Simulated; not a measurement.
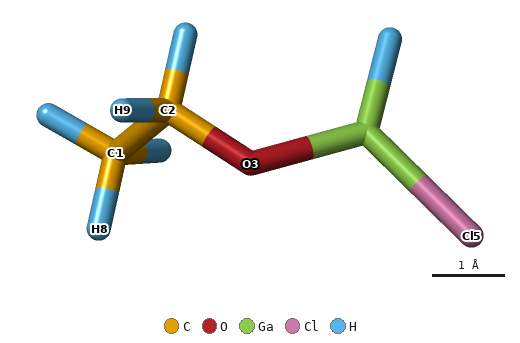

**Figure 1.** The starting structure (stick view, seen at a tilt; atoms are numbered from 1 in the order of the input). Sticks mark near contacts.

**C2H6ClGaO: nudged elastic band**

- system: C2H6ClGaO, SMILES CC[O][GaH][Cl]
- method: RKS r2SCAN/def2-SVP

It belongs to a series of runs on one base structure; here: band between the two ends. Figures and captions count atoms from 1; the log counts them from 0 in places.

**The input**
```yaml
crystal:
  periodic: [false, false, false]
  atoms:
    - { symbol: C, position_ang: [0.765627, 1.381654, 0.143773] }
    - { symbol: C, position_ang: [0.128809, 0.213139, 0.871889] }
    - { symbol: O, position_ang: [-0.992699, -0.27992, 0.159453] }
    - { symbol: Ga, position_ang: [-0.91539, -1.68799, -0.917294] }
    - { symbol: Cl, position_ang: [-2.75285, -2.037581, -1.952497] }
    - { symbol: H, position_ang: [1.171216, 1.061562, -0.830771] }
    - { symbol: H, position_ang: [1.590385, 1.814248, 0.732831] }
    - { symbol: H, position_ang: [0.017407, 2.167733, -0.041261] }
    - { symbol: H, position_ang: [-0.228067, 0.536884, 1.866972] }
    - { symbol: H, position_ang: [0.886105, -0.579099, 1.049829] }
    - { symbol: H, position_ang: [0.329458, -2.590629, -1.082925] }
basis:
  gaussian: { orbitals: def2-SVP }
hamiltonian:
  xc: r2scan
neb:
  order_check: false
  images: 5
  f_tol: 0.05
  max_iterations: 49
  initial_path: idpp
  final_atoms:
    - { symbol: C, position_ang: [0.64511896, 1.32775066, 0.05974669] }
    - { symbol: C, position_ang: [0.22571314, 0.14444651, 0.91142385] }
    - { symbol: O, position_ang: [-1.0224166, -0.38315179, 0.48848919] }
    - { symbol: Ga, position_ang: [-1.22633931, -1.54137832, -0.83518697] }
    - { symbol: Cl, position_ang: [0.6152925, -2.24251035, -1.70853379] }
    - { symbol: H, position_ang: [0.82523749, 1.01099748, -0.98107141] }
    - { symbol: H, position_ang: [1.57578095, 1.77747298, 0.44158441] }
    - { symbol: H, position_ang: [-0.13982774, 2.10007998, 0.05872774] }
    - { symbol: H, position_ang: [0.10264536, 0.45565183, 1.96444045] }
    - { symbol: H, position_ang: [1.01504055, -0.6318998, 0.88895375] }
    - { symbol: H, position_ang: [-2.61624429, -2.01745819, -1.28857489] }
```

Machine: 2 threads of Arm Neoverse N1, 24 GiB of memory available, shared host.

Command:
```bash
dft run input.yaml --threads 2 --pin off --max-ram 3072MiB --backend cpu --events-out ev --progress --plain --runs-dir out
```

**What the program printed**
```
Engine: dft, aarch64-unknown-linux-gnu
Functional definition: r2SCAN
  parameter k0 = 0.174
  parameter k1 = 0.065
  parameter a1 = 4.9479
  exchange = r2scan_x(k0 = k0, k1 = k1, a1 = a1)
  correlation = r2scan_c
1357 factors; their error is unknown
mean field evaluation 1: about -69095.6770 eV, gradient 6.4e1 eV
mean field evaluation 2: about -69037.8376 eV, gradient 1.6e2 eV
mean field evaluation 4: about -69104.3219 eV, gradient 9.7e0 eV
mean field evaluation 8: about -69104.5124 eV, gradient 2.8e-1 eV
mean field evaluation 16: about -69104.4456 eV, gradient 1.6e-4 eV
mean field -69104.44559383 eV, -2539.5415348976 hartree, gradient 4.7e-5 eV, S^2 0.000000; 0 other end points of the search recorded, 0 dependent functions left out
the calculation of the forces begins
reference -69104.44560601 eV, -2539.5415353454 hartree; 37, 37 occupied and 85, 85 virtual orbitals, 1357 factors
1357 factors; their error is unknown
mean field evaluation 32: about -69104.5362 eV, gradient 7.5e-4 eV
mean field -69104.53622751 eV, -2539.5448656239 hartree, gradient 2.4e-5 eV, S^2 0.000000; 0 other end points of the search recorded, 0 dependent functions left out
[... from here on the field's lines of each further geometry are left out, up to the last ...]
NEB iter   1: max|band force component| = 5.051e-1 eV/Å  barrier→ = 0.2111 eV  barrier← = 0.3017 eV  Δτ_max = 0.1028 Å  (206 SCF iters)
NEB iter   2: max|band force component| = 2.133e-1 eV/Å  barrier→ = 0.1841 eV  barrier← = 0.2747 eV  CI = image 3  Δτ_max = 0.1584 Å  (156 SCF iters)
NEB iter   3: max|band force component| = 1.810e-1 eV/Å  barrier→ = 0.1786 eV  barrier← = 0.2692 eV  CI = image 3  Δτ_max = 0.2000 Å  (155 SCF iters)
NEB iter   4: max|band force component| = 2.987e-1 eV/Å  barrier→ = 0.1723 eV  barrier← = 0.2629 eV  CI = image 3  Δτ_max = 0.1000 Å  (163 SCF iters)
NEB iter   5: max|band force component| = 2.193e-1 eV/Å  barrier→ = 0.1674 eV  barrier← = 0.2580 eV  CI = image 3  Δτ_max = 0.0997 Å  (156 SCF iters)
NEB iter   6: max|band force component| = 1.775e-1 eV/Å  barrier→ = 0.1644 eV  barrier← = 0.2551 eV  CI = image 3  Δτ_max = 0.1001 Å  (153 SCF iters)
NEB iter   7: max|band force component| = 7.089e-2 eV/Å  barrier→ = 0.1602 eV  barrier← = 0.2508 eV  CI = image 3  Δτ_max = 0.1996 Å  (153 SCF iters)
NEB iter   8: max|band force component| = 1.201e-1 eV/Å  barrier→ = 0.1572 eV  barrier← = 0.2478 eV  CI = image 3  Δτ_max = 0.1001 Å  (155 SCF iters)
NEB iter   9: max|band force component| = 1.467e-1 eV/Å  barrier→ = 0.1550 eV  barrier← = 0.2456 eV  CI = image 3  Δτ_max = 0.0499 Å  (158 SCF iters)
NEB iter  10: max|band force component| = 1.065e-1 eV/Å  barrier→ = 0.1537 eV  barrier← = 0.2443 eV  CI = image 3  Δτ_max = 0.0501 Å  (155 SCF iters)
NEB iter  11: max|band force component| = 6.504e-2 eV/Å  barrier→ = 0.1523 eV  barrier← = 0.2429 eV  CI = image 3  Δτ_max = 0.0501 Å  (156 SCF iters)
NEB iter  12: max|band force component| = 3.610e-2 eV/Å  barrier→ = 0.1511 eV  barrier← = 0.2417 eV  CI = image 3  Δτ_max = 0.0501 Å  (155 SCF iters)
NEB iter  13: max|band force component| = 8.177e-2 eV/Å  barrier→ = 0.1500 eV  barrier← = 0.2406 eV  CI = image 3  Δτ_max = 0.1005 Å  (31 SCF iters)
NEB iter  14: max|band force component| = 3.822e-1 eV/Å  barrier→ = 0.1488 eV  barrier← = 0.2394 eV  CI = image 3  Δτ_max = 0.0502 Å  (153 SCF iters)
NEB iter  15: max|band force component| = 1.562e-1 eV/Å  barrier→ = 0.1481 eV  barrier← = 0.2387 eV  CI = image 3  Δτ_max = 0.0657 Å  (156 SCF iters)
NEB iter  16: max|band force component| = 5.770e-2 eV/Å  barrier→ = 0.1479 eV  barrier← = 0.2385 eV  CI = image 3  Δτ_max = 0.0676 Å  (155 SCF iters)
the calculation of the forces begins
reference -69104.46685484 eV, -2539.5423162256 hartree; 37, 37 occupied and 85, 85 virtual orbitals, 1357 factors
1357 factors; their error is unknown
mean field evaluation 768: about -69104.2986 eV, gradient 2.6e-5 eV
mean field -69104.29858679 eV, -2539.5361324884 hartree, gradient 1.6e-5 eV, S^2 0.000000; 1 other end points of the search recorded, 0 dependent functions left out
the calculation of the forces begins
reference -69104.29859900 eV, -2539.5361329374 hartree; 37, 37 occupied and 85, 85 virtual orbitals, 1357 factors
NEB iter  17: max|band force component| = 4.600e-2 eV/Å  barrier→ = 0.1470 eV  barrier← = 0.2376 eV  CI = image 3  Δτ_max = 0.0000 Å  (310 SCF iters)
```

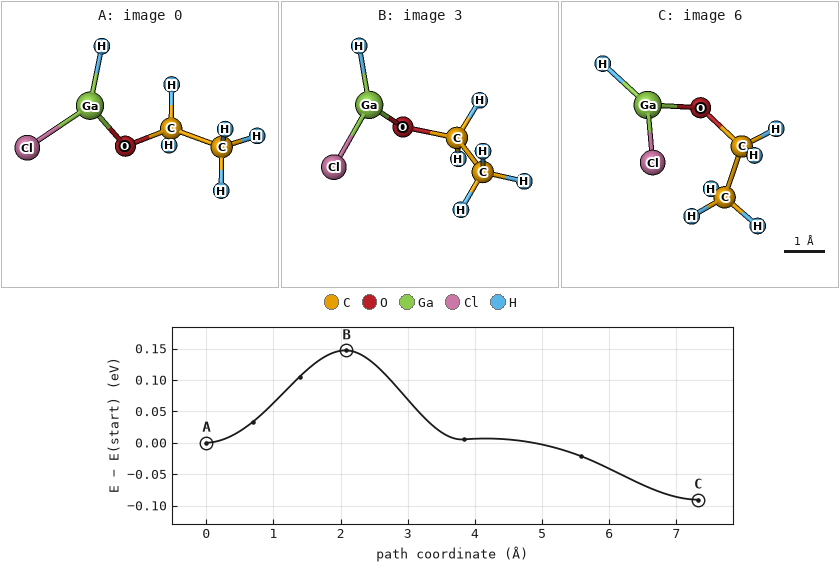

**Figure 2.** Images of the last band (counted from 0; ball-and-stick, seen at a tilt) above the energy along the path; the line is a cubic interpolation that uses the forces. The highest image is number 3, 0.147 eV above the start and 0.238 eV above the end (the climbing image); the end lies 0.091 eV below the start. The path is 7.32 Å long. The band converged in 17 iterations.

```
Total energy: -69104.29859900 eV, -2539.5361329374 hartree
Atom 0 at     0.463129     1.295996    -0.007352 Å, force     0.013506     0.004194     0.007538 eV/Å
Atom 1 at     0.183488     0.263566     1.069997 Å, force    -0.019277    -0.002230    -0.013322 eV/Å
Atom 2 at    -0.644679    -0.781891     0.620275 Å, force    -0.014817    -0.025578     0.009572 eV/Å
Atom 3 at    -0.624390    -1.793344    -0.833058 Å, force     0.042301     0.029641    -0.008477 eV/Å
Atom 4 at    -1.921976    -1.129201    -2.414615 Å, force    -0.007244    -0.001649     0.007747 eV/Å
Atom 5 at     1.013189     0.842862    -0.852331 Å, force     0.001281    -0.001022     0.001533 eV/Å
Atom 6 at     1.077849     2.122812     0.383691 Å, force     0.001256     0.002425    -0.006279 eV/Å
Atom 7 at    -0.476315     1.714419    -0.401099 Å, force    -0.002784    -0.004396     0.004477 eV/Å
Atom 8 at    -0.331783     0.743850     1.922004 Å, force     0.001160     0.005268    -0.000723 eV/Å
Atom 9 at     1.139163    -0.138195     1.465952 Å, force     0.000973     0.003543    -0.005730 eV/Å
Atom 10 at     0.122327    -3.140874    -0.953465 Å, force    -0.016355    -0.010196     0.003664 eV/Å
Dipole moment:     0.411428     0.015392     0.176631 e Å
this run last wrote the band of iteration 17 to [file]; this run last wrote the band within `neb.f_tol` of iteration 12 to [file]
```

**The last band as extended XYZ (Å, eV, eV/Å)**
```
11
Properties=species:S:1:pos:R:3:forces:R:3 image=0 energy=-69104.44559
C     0.7656    1.3817    0.1438    0.0000   0.0023  -0.0038
C     0.1288    0.2131    0.8719   -0.0103  -0.0043   0.0051
O    -0.9927   -0.2799    0.1595    0.0013   0.0016  -0.0046
Ga   -0.9154   -1.6880   -0.9173    0.0041   0.0054   0.0045
Cl   -2.7529   -2.0376   -1.9525   -0.0021  -0.0013   0.0004
H     1.1712    1.0616   -0.8308    0.0006   0.0073   0.0022
H     1.5904    1.8142    0.7328   -0.0027  -0.0030  -0.0018
H     0.0174    2.1677   -0.0413    0.0042  -0.0008  -0.0004
H    -0.2281    0.5369    1.8670    0.0031   0.0001   0.0008
H     0.8861   -0.5791    1.0498    0.0010  -0.0024  -0.0021
H     0.3295   -2.5906   -1.0829    0.0009  -0.0049  -0.0002
11
Properties=species:S:1:pos:R:3:forces:R:3 image=1 energy=-69104.41208
C     0.6538    1.3500    0.1028    0.0105  -0.0062  -0.0041
C     0.1456    0.2080    0.9648    0.0104   0.0063   0.0136
O    -0.9411   -0.4404    0.3351   -0.0400   0.0037  -0.0280
Ga   -0.8067   -1.7102   -0.8963    0.0255   0.0464  -0.0363
Cl   -2.4951   -1.7168   -2.2118   -0.0318  -0.0616   0.0229
H     1.0825    0.9657   -0.8394    0.0061   0.0111   0.0050
H     1.4315    1.9369    0.6167    0.0152  -0.0113   0.0162
H    -0.1800    2.0208   -0.1560    0.0158   0.0151   0.0113
H    -0.2200    0.5987    1.9320   -0.0034  -0.0061  -0.0026
H     0.9733   -0.4944    1.1995   -0.0146  -0.0084  -0.0156
H     0.3563   -2.7183   -1.0475    0.0065   0.0109   0.0177
11
Properties=species:S:1:pos:R:3:forces:R:3 image=2 energy=-69104.34025
C     0.5486    1.3249    0.0553    0.0203   0.0069   0.0081
C     0.1664    0.2239    1.0292   -0.0125   0.0090  -0.0062
O    -0.8347   -0.6047    0.4806   -0.0263   0.0112  -0.0192
Ga   -0.6981   -1.7405   -0.8755   -0.0044   0.0105  -0.0007
Cl   -2.2073   -1.4021   -2.3618   -0.0369  -0.0561   0.0024
H     1.0296    0.9003   -0.8446    0.0059   0.0079   0.0030
H     1.2495    2.0467    0.5039    0.0231  -0.0069   0.0116
H    -0.3536    1.8661   -0.2699    0.0157   0.0183   0.0148
H    -0.2490    0.6667    1.9528    0.0019  -0.0051  -0.0032
H     1.0668   -0.3515    1.3319   -0.0209  -0.0229  -0.0179
H     0.2818   -2.9298   -1.0018    0.0341   0.0272   0.0074
11
Properties=species:S:1:pos:R:3:forces:R:3 image=3 energy=-69104.29859
C     0.4631    1.2960   -0.0074    0.0135   0.0042   0.0075
C     0.1835    0.2636    1.0700   -0.0193  -0.0022  -0.0133
O    -0.6447   -0.7819    0.6203   -0.0148  -0.0256   0.0096
Ga   -0.6244   -1.7933   -0.8331    0.0423   0.0296  -0.0085
Cl   -1.9220   -1.1292   -2.4146   -0.0072  -0.0016   0.0077
H     1.0132    0.8429   -0.8523    0.0013  -0.0010   0.0015
H     1.0778    2.1228    0.3837    0.0013   0.0024  -0.0063
H    -0.4763    1.7144   -0.4011   -0.0028  -0.0044   0.0045
H    -0.3318    0.7439    1.9220    0.0012   0.0053  -0.0007
H     1.1392   -0.1382    1.4660    0.0010   0.0035  -0.0057
H     0.1223   -3.1409   -0.9535   -0.0164  -0.0102   0.0037
11
Properties=species:S:1:pos:R:3:forces:R:3 image=4 energy=-69104.44025
C     0.3198    1.2905   -0.0917   -0.0022   0.0197  -0.0057
C     0.3727    0.2791    1.0362   -0.0080  -0.0248   0.0072
O     0.0322   -1.0450    0.6833    0.0008   0.0021  -0.0110
Ga   -0.6660   -1.8707   -0.7102    0.0047   0.0060   0.0249
Cl   -1.2096   -0.7853   -2.4922   -0.0091  -0.0078  -0.0103
H     0.9965    1.0096   -0.9148    0.0011  -0.0026   0.0009
H     0.6288    2.2811    0.2792    0.0038  -0.0001  -0.0009
H    -0.6953    1.3836   -0.5079    0.0078  -0.0013   0.0032
H    -0.3005    0.5983    1.8552   -0.0004   0.0027  -0.0003
H     1.3928    0.2515    1.4645   -0.0024   0.0018  -0.0001
H    -0.8713   -3.3928   -0.6015    0.0039   0.0041  -0.0079
11
Properties=species:S:1:pos:R:3:forces:R:3 image=5 energy=-69104.46684
C     0.0884    1.3659   -0.0521   -0.0060   0.0022   0.0027
C     0.3991    0.2978    0.9801    0.0036   0.0014  -0.0023
O    -0.2554   -0.9362    0.7603   -0.0100   0.0001   0.0018
Ga   -0.5736   -1.9247   -0.6672    0.0012  -0.0008  -0.0005
Cl    0.0387   -1.2475   -2.6220    0.0287  -0.0080  -0.0020
H     0.4682    1.0892   -1.0472   -0.0133   0.0020  -0.0035
H     0.5525    2.3224    0.2377   -0.0002   0.0007  -0.0004
H    -0.9994    1.5262   -0.1294   -0.0065   0.0041   0.0111
H     0.0827    0.6441    1.9812    0.0114  -0.0007   0.0035
H     1.4931    0.1338    1.0351    0.0034  -0.0045  -0.0119
H    -1.2943   -3.2711   -0.4765   -0.0122   0.0033   0.0015
11
Properties=species:S:1:pos:R:3:forces:R:3 image=6 energy=-69104.53623
C     0.4957    1.3901    0.0684    0.0000   0.0024   0.0015
C     0.1198    0.1938    0.9223    0.0016  -0.0019  -0.0028
O    -1.0201   -0.4756    0.4050    0.0005   0.0008  -0.0020
Ga   -0.9735   -1.6866   -0.8860   -0.0013  -0.0072   0.0033
Cl    1.0069   -2.2125   -1.5549    0.0010   0.0022   0.0000
H     0.8080    1.0645   -0.9379    0.0003  -0.0004   0.0000
H     1.3334    1.9471    0.5180    0.0003   0.0008  -0.0001
H    -0.3609    2.0741   -0.0363   -0.0007   0.0005   0.0002
H    -0.1367    0.5203    1.9462   -0.0008   0.0003  -0.0008
H     0.9835   -0.4944    1.0041    0.0008  -0.0006   0.0016
H    -2.2561   -2.3208   -1.4489   -0.0016   0.0031  -0.0009
```

**Summary**

| quantity | value |
| --- | --- |
| outcome | converged |
| highest image above the start | 0.147 eV |
| highest image above the end | 0.238 eV |
| wall time | 13 min (CPU time 25 min) |
| peak memory | 0.21 GiB |

Whether the highest image is a saddle point, and of what order, was not checked.
